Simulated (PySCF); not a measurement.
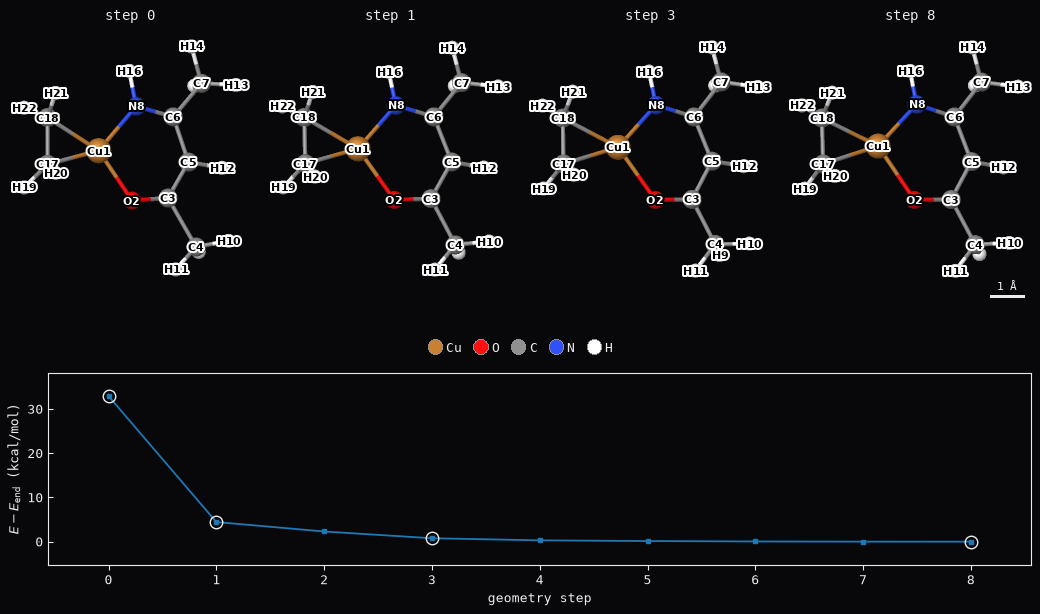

Frames of a relaxation of C₇H₁₂CuNO, marked on the history of the run. A ball-and-stick model, seen at a tilt.

The start comes from GFN2-xTB. Its atoms were then displaced at random by about 0.03 Å.

All numbers below come from PBE0-D3(BJ)/def2-SVP geometry optimisation, gas phase in PySCF 2.14.0, density-fitted response routines. 

Question: What happens along the run?

Answer: The atom that moves furthest after the best rigid fit is a C atom (0.18 Å). Largest moves by element: C 0.18 Å, H 0.14 Å, Cu 0.14 Å, O 0.07 Å, N 0.06 Å. Among the contacts that change: C–Cu 1.827 → 2.005 Å, C–C 1.671 → 1.512 Å, Cu–O 1.796 → 1.938 Å, C–Cu 3.090 → 3.185 Å. Bond angles that change, for instance: H–C–H 118.1° → 109.3°, N–Cu–C 106.0° → 114.2°, Cu–C–H 115.0° → 106.9°. After 8 geometry steps the energy has fallen by 32.9 kcal/mol. From step 0 to 1: an H atom moves most (0.12 Å), energy −28.5 kcal/mol. From step 1 to 3: an H atom moves most (0.08 Å), energy −3.67 kcal/mol. From step 3 to 8: an H atom moves most (0.05 Å), energy −0.77 kcal/mol.

| step | E − E(0), kcal/mol |
| --- | --- |
| 0 | 0.00 |
| 1 | -28.49 |
| 2 | -30.63 |
| 3 | -32.16 |
| 4 | -32.64 |
| 5 | -32.79 |
| 6 | -32.89 |
| 7 | -32.93 |
| 8 | -32.94 |

Time and hardware: the PBE0-D3(BJ)/def2-SVP geometry optimisation behind this (22 atoms in its input) took 3 min of wall time on 2 threads of Intel Xeon Platinum 8559C, with a peak memory of 1.2 GiB. The host was shared with other jobs.
